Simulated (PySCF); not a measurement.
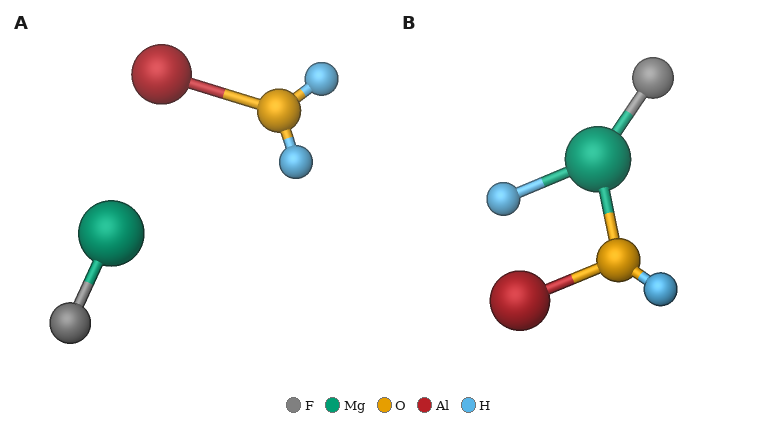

2 stationary structures of one formula. Geometries: PBE0-D4/def2-TZVP. Electronic energies: RHF-CCSD(T) (frozen core)/def2-TZVPP (PySCF 2.14.0), without zero-point energy. No frequency run is at hand to confirm each as a minimum.

Question: Which structure is the most stable?

Answer: B is lowest (Cs); A lies 60.8 kcal/mol above it.

Of two timed runs behind this (CCSD(T)/def2-TZVPP; inputs of 6 atoms), the shorter needed 7.1 min of wall time and the longer 7.3 min, on 2 threads of Arm Neoverse V1. The hosts were shared with other jobs, which can slow a run.
